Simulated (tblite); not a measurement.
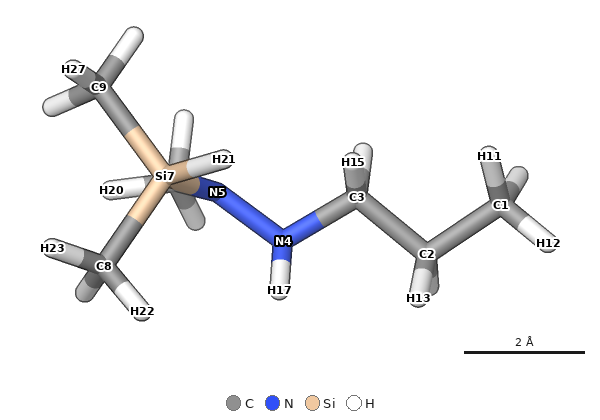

The starting structure (stick view, seen at a tilt; atoms are numbered from 1 in the order of the input).

**Run report: C6H18N2Si, geometry relaxation**

The run: geometry relaxation of C6H18N2Si. Method and program: GFN2-xTB geometry optimisation, gas phase (tblite 0.8.0).

Log:
```
step      E/eV     max force
  0    -804.23902    2.105
  1    -804.50362    0.777
  2    -804.61292    0.689
  3    -804.68078    0.530
  4    -804.72886    0.343
  5    -804.75202    0.323
  6    -804.77199    0.420
  7    -804.78809    0.324
  8    -804.80053    0.319
  9    -804.81078    0.227
 10    -804.82024    0.220
 11    -804.82847    0.217
 12    -804.83479    0.232
 13    -804.83943    0.160
 14    -804.84357    0.143
 15    -804.84810    0.140
 16    -804.85296    0.173
 17    -804.85754    0.151
 18    -804.86148    0.129
 19    -804.86513    0.116
 20    -804.86924    0.166
 21    -804.87399    0.196
 22    -804.87858    0.153
 23    -804.88247    0.122
 24    -804.88589    0.117
 25    -804.88915    0.121
 26    -804.89208    0.102
 27    -804.89421    0.080
 28    -804.89570    0.074
 29    -804.89706    0.095
 30    -804.89855    0.096
 31    -804.89996    0.074
 32    -804.90108    0.073
 33    -804.90203    0.070
 34    -804.90312    0.085
 35    -804.90453    0.093
 36    -804.90610    0.108
 37    -804.90751    0.096
 38    -804.90861    0.080
 39    -804.90951    0.079
 40    -804.91040    0.065
 41    -804.91131    0.062
 42    -804.91216    0.065
 43    -804.91290    0.075
 44    -804.91353    0.061
 45    -804.91406    0.046
 46    -804.91454    0.044
 47    -804.91500    0.054
 48    -804.91552    0.063
 49    -804.91621    0.079
 50    -804.91719    0.079
 51    -804.91841    0.082
 52    -804.91981    0.115
 53    -804.92116    0.089
 54    -804.92295    0.109
 55    -804.92424    0.086
 56    -804.92574    0.076
 57    -804.92704    0.100
 58    -804.92847    0.090
 59    -804.92976    0.081
 60    -804.93082    0.067
 61    -804.93142    0.062
 62    -804.93210    0.077
 63    -804.93271    0.066
 64    -804.93371    0.046
 65    -804.93415    0.052
 66    -804.93497    0.055
 67    -804.93558    0.050
 68    -804.93622    0.050
 69    -804.93676    0.053
 70    -804.93754    0.061
 71    -804.93860    0.083
 72    -804.93975    0.074
 73    -804.94055    0.051
 74    -804.94103    0.051
 75    -804.94137    0.049
 76    -804.94180    0.054
 77    -804.94234    0.045
 78    -804.94305    0.047
 79    -804.94352    0.050
 80    -804.94434    0.060
 81    -804.94505    0.065
 82    -804.94555    0.051
 83    -804.94578    0.024
 84    -804.94590    0.021
 85    -804.94603    0.025
 86    -804.94617    0.032
 87    -804.94631    0.025
 88    -804.94641    0.021
 89    -804.94651    0.019
 90    -804.94665    0.036
 91    -804.94686    0.052
 92    -804.94716    0.054
 93    -804.94749    0.037
 94    -804.94779    0.034
 95    -804.94810    0.051
 96    -804.94853    0.055
 97    -804.94909    0.055
 98    -804.94957    0.050
 99    -804.94992    0.051
100    -804.95022    0.046
101    -804.95058    0.048
102    -804.95096    0.042
103    -804.95123    0.036
104    -804.95144    0.032
105    -804.95163    0.028
106    -804.95194    0.033
107    -804.95226    0.030
108    -804.95262    0.037
109    -804.95298    0.039
110    -804.95337    0.036
111    -804.95376    0.033
112    -804.95411    0.031
113    -804.95435    0.033
114    -804.95457    0.029
115    -804.95476    0.027
116    -804.95506    0.025
117    -804.95523    0.025
118    -804.95553    0.026
119    -804.95580    0.034
120    -804.95612    0.042
121    -804.95645    0.050
122    -804.95689    0.052
123    -804.95738    0.046
124    -804.95786    0.039
125    -804.95826    0.043
126    -804.95859    0.045
127    -804.95893    0.043
128    -804.95931    0.050
129    -804.95974    0.038
130    -804.96028    0.041
131    -804.96081    0.041
132    -804.96134    0.045
133    -804.96203    0.045
134    -804.96265    0.036
135    -804.96316    0.039
136    -804.96364    0.043
137    -804.96412    0.041
138    -804.96458    0.045
139    -804.96492    0.039
140    -804.96530    0.038
141    -804.96564    0.039
142    -804.96597    0.030
143    -804.96622    0.034
144    -804.96650    0.034
145    -804.96674    0.029
146    -804.96696    0.027
147    -804.96715    0.029
148    -804.96738    0.036
149    -804.96767    0.033
150    -804.96802    0.034
151    -804.96839    0.041
152    -804.96878    0.049
153    -804.96922    0.051
154    -804.96975    0.041
155    -804.97029    0.050
156    -804.97090    0.053
157    -804.97166    0.071
158    -804.97276    0.074
159    -804.97411    0.072
160    -804.97531    0.073
161    -804.97641    0.075
162    -804.97771    0.097
163    -804.97906    0.090
164    -804.98081    0.095
165    -804.98230    0.088
166    -804.98415    0.093
167    -804.98603    0.114
168    -804.98835    0.099
169    -804.99007    0.090
170    -804.99154    0.077
171    -804.99248    0.068
172    -804.99402    0.076
173    -804.99537    0.096
174    -804.99671    0.069
175    -804.99793    0.101
176    -804.99828    0.122
177    -804.99987    0.077
178    -805.00116    0.074
179    -805.00325    0.085
180    -805.00596    0.120
181    -805.00932    0.145
182    -805.01370    0.149
183    -805.01751    0.154
184    -805.02132    0.140
185    -805.02614    0.141
186    -805.01618    0.385
187    -805.03110    0.140
188    -805.03230    0.177
189    -805.03463    0.080
190    -805.03657    0.087
191    -805.03828    0.114
192    -805.03992    0.078
193    -805.04081    0.057
194    -805.04137    0.046
195    -805.04181    0.047
196    -805.04217    0.044
197    -805.04257    0.035
198    -805.04290    0.032
199    -805.04316    0.030
200    -805.04340    0.028
201    -805.04360    0.026
202    -805.04379    0.023
203    -805.04402    0.029
204    -805.04437    0.044
205    -805.04487    0.060
206    -805.04548    0.058
207    -805.04611    0.050
208    -805.04670    0.046
209    -805.04730    0.042
210    -805.04801    0.045
211    -805.04886    0.058
212    -805.04967    0.061
213    -805.05024    0.042
214    -805.05060    0.047
215    -805.05083    0.046
216    -805.05110    0.042
217    -805.05133    0.040
218    -805.05153    0.029
219    -805.05167    0.030
220    -805.05185    0.034
221    -805.05199    0.033
222    -805.05211    0.022
223    -805.05221    0.020
224    -805.05231    0.021
225    -805.05241    0.022
226    -805.05250    0.023
227    -805.05260    0.020
228    -805.05270    0.016
229    -805.05278    0.014
230    -805.05284    0.016
231    -805.05290    0.017
232    -805.05298    0.019
233    -805.05308    0.021
234    -805.05319    0.021
235    -805.05329    0.022
236    -805.05339    0.018
237    -805.05351    0.017
238    -805.05363    0.017
239    -805.05374    0.016
240    -805.05381    0.017
241    -805.05387    0.017
242    -805.05393    0.014
243    -805.05399    0.013
244    -805.05404    0.013
245    -805.05407    0.011
246    -805.05410    0.010
247    -805.05412    0.010
248    -805.05414    0.010
```

Trajectory as extended XYZ (Å, eV, eV/Å), 4 of the 249 frames kept, from step=0 to step=248:
```
27
Properties=species:S:1:pos:R:3:forces:R:3 step=0 energy=-804.23902
C     4.0030    0.0350    0.6663    0.4980   0.5450   0.5700
C     2.8729   -0.8122    0.1373   -0.2080  -0.1700   0.0410
C     1.6761    0.0954    0.0187   -1.0180   0.1540   0.2830
N     0.5395   -0.6551   -0.4942    1.4470  -1.5110  -0.2310
N    -0.5817    0.1089   -0.6176   -1.0310   0.2180   0.6120
C    -1.0227    0.3956   -1.9423   -0.7960   0.7090  -1.1270
Si   -1.7351    0.1786    0.6618    0.9070   1.0290   0.6240
C    -2.7307   -1.3834    0.6782   -0.0850  -1.3470  -0.6320
C    -2.8524    1.6563    0.3407   -0.1050   0.1740  -0.5030
H     4.4459    0.6288   -0.1662   -0.0530  -0.5400   0.8250
H     3.6105    0.7556    1.4308    0.4120  -0.5960  -0.6260
H     4.7181   -0.6234    1.1781    0.1900   0.5270  -0.4170
H     2.6131   -1.6287    0.8431    0.2850   0.2880  -0.4480
H     3.1314   -1.2281   -0.8586   -0.2300   0.0570   0.6470
H     1.3792    0.5628    1.0023    0.4790  -0.2940  -0.4510
H     1.8856    0.9256   -0.6702   -0.1270  -0.2150   0.0080
H     0.4033   -1.5496    0.0391    0.0550   1.0670  -0.4370
H    -0.8898    1.4757   -2.1407    0.0030  -0.2300  -0.0890
H    -0.5080   -0.1424   -2.7562   -0.0710  -0.0580   0.6810
H    -2.1155    0.1990   -2.0088    0.6250  -0.0110  -0.3150
H    -1.0049    0.3747    1.9364    0.0060  -0.0770  -0.1620
H    -2.1574   -2.1759    1.2141   -0.8420   0.4480  -0.3030
H    -3.7081   -1.1902    1.1407    0.3830  -0.6310  -0.3340
H    -2.8149   -1.7276   -0.4025   -0.3450   0.2190   1.4000
H    -3.4525    1.3737   -0.5647    0.2030   0.7380   1.0440
H    -2.2433    2.5607    0.1106   -0.7870  -0.6470   0.2430
H    -3.4815    1.8166    1.2363    0.2050   0.1570  -0.9030
27
Properties=species:S:1:pos:R:3:forces:R:3 step=83 energy=-804.94578
C     4.0014    0.1089    0.6578    0.0010  -0.0010  -0.0120
C     2.8562   -0.7732    0.1774   -0.0030   0.0000   0.0090
C     1.5886    0.0420   -0.0515    0.0020  -0.0060   0.0010
N     0.5256   -0.8086   -0.5750   -0.0040  -0.0070   0.0000
N    -0.7094   -0.1266   -0.7213   -0.0040   0.0020  -0.0100
C    -0.7883    0.5477   -1.9956   -0.0100  -0.0010  -0.0070
Si   -1.7895    0.1054    0.6102    0.0110   0.0190  -0.0080
C    -2.8431   -1.4629    0.8626    0.0040  -0.0020  -0.0060
C    -2.9010    1.6006    0.2564   -0.0030  -0.0030   0.0010
H     4.2240    0.8732   -0.0828    0.0170   0.0150   0.0070
H     3.7363    0.6015    1.5912    0.0080  -0.0020  -0.0120
H     4.8989   -0.4820    0.8235   -0.0020  -0.0070  -0.0020
H     2.6583   -1.5506    0.9191   -0.0190   0.0000   0.0050
H     3.1280   -1.2674   -0.7570    0.0030   0.0110   0.0140
H     1.2890    0.5495    0.8795    0.0090  -0.0150   0.0070
H     1.7788    0.8114   -0.8054    0.0170   0.0050   0.0130
H     0.3745   -1.5900    0.0570   -0.0070  -0.0120  -0.0020
H    -0.2293    1.4908   -2.0051   -0.0090  -0.0110  -0.0020
H    -0.3747   -0.1082   -2.7625    0.0010  -0.0010   0.0030
H    -1.8276    0.7568   -2.2294   -0.0040   0.0160  -0.0020
H    -1.0238    0.3455    1.8511    0.0050   0.0180  -0.0010
H    -2.2354   -2.3136    1.1575    0.0060  -0.0040  -0.0080
H    -3.5893   -1.3160    1.6371    0.0030   0.0110   0.0090
H    -3.3662   -1.7385   -0.0488   -0.0070  -0.0100  -0.0050
H    -3.5435    1.4321   -0.6020   -0.0030  -0.0100   0.0100
H    -2.3156    2.4934    0.0613   -0.0130  -0.0020   0.0010
H    -3.5427    1.8051    1.1069    0.0000  -0.0020  -0.0040
27
Properties=species:S:1:pos:R:3:forces:R:3 step=165 energy=-804.98230
C     4.0087   -0.1788    0.7150   -0.0060   0.0210  -0.0150
C     2.7902   -0.8802    0.1227    0.0370   0.0050  -0.0010
C     1.5758    0.0420    0.0375    0.0310  -0.0300   0.0210
N     0.4756   -0.6553   -0.6224    0.0190   0.0510   0.0550
N    -0.6961    0.1340   -0.7486   -0.0110   0.0220   0.0050
C    -0.7234    0.8060   -2.0258   -0.0180  -0.0190  -0.0120
Si   -1.7954    0.3470    0.5670   -0.0230   0.0550   0.0270
C    -2.4222   -1.3700    1.0989    0.0040  -0.0120   0.0140
C    -3.2816    1.3892    0.0201    0.0080   0.0320  -0.0160
H     4.3096    0.6550    0.0842   -0.0100   0.0020   0.0030
H     3.7950    0.2094    1.7092   -0.0410  -0.0360  -0.0180
H     4.8476   -0.8683    0.7904   -0.0440   0.0070  -0.0090
H     2.5416   -1.7581    0.7264   -0.0130   0.0620  -0.0120
H     3.0248   -1.2253   -0.8861   -0.0100  -0.0340   0.0270
H     1.2967    0.4048    1.0405    0.0190  -0.0320  -0.0260
H     1.8264    0.9134   -0.5768   -0.0400  -0.0400   0.0330
H     0.2380   -1.4900   -0.0913    0.0190   0.0260  -0.0330
H     0.1038    1.5168   -2.1366   -0.0580  -0.0190   0.0640
H    -0.6341    0.0573   -2.8155   -0.0030   0.0280  -0.0610
H    -1.6646    1.3362   -2.1332    0.0430   0.0030   0.0030
H    -1.1782    0.9987    1.7481    0.0180   0.0010  -0.0520
H    -1.6110   -2.0625    1.3030    0.0040  -0.0080   0.0090
H    -3.0152   -1.2956    2.0050   -0.0170  -0.0270  -0.0080
H    -3.0466   -1.8137    0.3272    0.0150  -0.0210   0.0400
H    -3.7730    0.9664   -0.8517    0.0170   0.0330   0.0280
H    -2.9939    2.4099   -0.2125   -0.0060  -0.0350  -0.0280
H    -4.0183    1.4385    0.8176    0.0670  -0.0370  -0.0360
27
Properties=species:S:1:pos:R:3:forces:R:3 step=248 energy=-805.05414
C     3.8349   -0.4160    0.7866    0.0020   0.0010   0.0010
C     2.6528   -1.0112    0.0324   -0.0010   0.0030   0.0010
C     1.4537   -0.0694    0.0331   -0.0040   0.0030  -0.0020
N     0.3958   -0.6102   -0.8079    0.0040   0.0000  -0.0090
N    -0.7581    0.2091   -0.8893    0.0020   0.0010   0.0000
C    -0.6641    1.1149   -2.0111    0.0010  -0.0040   0.0010
Si   -1.7655    0.5189    0.4849   -0.0030  -0.0010   0.0040
C    -1.9145   -1.1359    1.4092   -0.0020   0.0020   0.0000
C    -3.4504    1.1014   -0.1589    0.0040  -0.0010  -0.0010
H     4.1514    0.5163    0.3245   -0.0010  -0.0040  -0.0010
H     3.5649   -0.2099    1.8203   -0.0030  -0.0040  -0.0010
H     4.6760   -1.1050    0.7817    0.0020  -0.0020   0.0020
H     2.3643   -1.9597    0.4918    0.0020  -0.0020  -0.0030
H     2.9339   -1.2140   -1.0019    0.0020  -0.0020   0.0000
H     1.1133    0.1077    1.0667    0.0050   0.0040   0.0010
H     1.7440    0.8951   -0.3927    0.0010   0.0020   0.0030
H     0.1063   -1.5158   -0.4476    0.0000   0.0010   0.0060
H     0.0678    1.9122   -1.8441   -0.0020   0.0010   0.0010
H    -0.3639    0.5492   -2.8937   -0.0010   0.0020   0.0020
H    -1.6362    1.5665   -2.1827   -0.0020   0.0020  -0.0010
H    -1.2637    1.5390    1.4385    0.0010  -0.0030  -0.0020
H    -0.9798   -1.4232    1.8818   -0.0050   0.0020  -0.0040
H    -2.6601   -1.0629    2.1940    0.0000   0.0000   0.0030
H    -2.2154   -1.9434    0.7472    0.0030   0.0080   0.0010
H    -3.8060    0.4867   -0.9795   -0.0040  -0.0020  -0.0010
H    -3.4110    2.1292   -0.5038    0.0010  -0.0020  -0.0050
H    -4.1904    1.0566    0.6327   -0.0010  -0.0050   0.0040
```

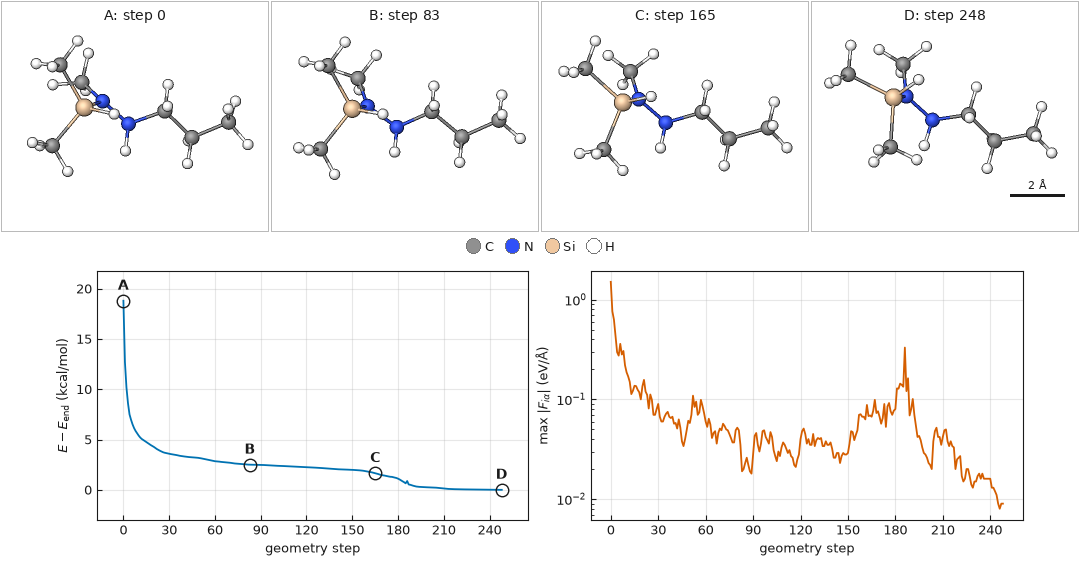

Frames of the relaxation (ball-and-stick view, seen at a tilt) above the curves, on which the letters mark them (steps are counted from 0).

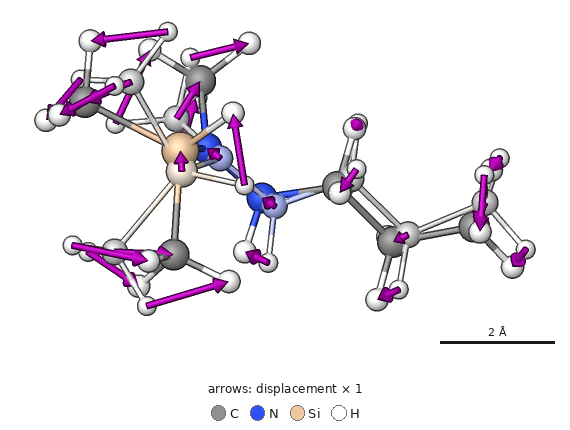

Start (faint) and end (solid) with the displacements as pink arrows, at true length (ball-and-stick view, seen at a tilt). The two geometries are laid on each other by the best rigid fit. The energy falls by 18.8 kcal/mol in 248 geometry steps. Largest force component: 1.5 eV/Å at the start, 0.009 eV/Å at the end. The largest move after the best rigid fit is that of H22, 1.57 Å. By element the largest moves are H 1.57 Å, C 1.14 Å, Si 0.38 Å, N 0.35 Å. Among the contacts that change: N4–N5 1.362 → 1.418 Å, C8–H24 1.137 → 1.087 Å, Si7–C8 1.852 → 1.901 Å, N4–H17 1.050 → 1.017 Å. Among the angles that change: N5–C6–H19 116.3° → 108.7°, N5–Si7–H21 108.3° → 115.9°, Si7–C9–H25 104.9° → 112.0°. (Atoms are counted from 1 in the order of the input.)

This output came from the following input.

Input file:
```
{"job": {"kind": "relax", "xc": "GFN2-xTB", "basis": "xTB"}, "charge": 0, "multiplicity": 1}
C      4.003000     0.035000     0.666300
C      2.872900    -0.812200     0.137300
C      1.676100     0.095400     0.018700
N      0.539500    -0.655100    -0.494200
N     -0.581700     0.108900    -0.617600
C     -1.022700     0.395600    -1.942300
Si    -1.735100     0.178600     0.661800
C     -2.730700    -1.383400     0.678200
C     -2.852400     1.656300     0.340700
H      4.445900     0.628800    -0.166200
H      3.610500     0.755600     1.430800
H      4.718100    -0.623400     1.178100
H      2.613100    -1.628700     0.843100
H      3.131400    -1.228100    -0.858600
H      1.379200     0.562800     1.002300
H      1.885600     0.925600    -0.670200
H      0.403300    -1.549600     0.039100
H     -0.889800     1.475700    -2.140700
H     -0.508000    -0.142400    -2.756200
H     -2.115500     0.199000    -2.008800
H     -1.004900     0.374700     1.936400
H     -2.157400    -2.175900     1.214100
H     -3.708100    -1.190200     1.140700
H     -2.814900    -1.727600    -0.402500
H     -3.452500     1.373700    -0.564700
H     -2.243300     2.560700     0.110600
H     -3.481500     1.816600     1.236300
```

The first line tells a small driver script what to run in tblite; the rest is the geometry in Å.

Launch command:
```bash
OMP_NUM_THREADS=1 python <driver script> task.json out
```

Summary:

```json
{"quantity": "outcome", "value": "converged"}
{"quantity": "total energy", "value": "−805.0541 eV"}
{"quantity": "hardware", "value": "1 CPU thread, shared host"}
{"quantity": "peak memory", "value": "0.18 GiB"}
```
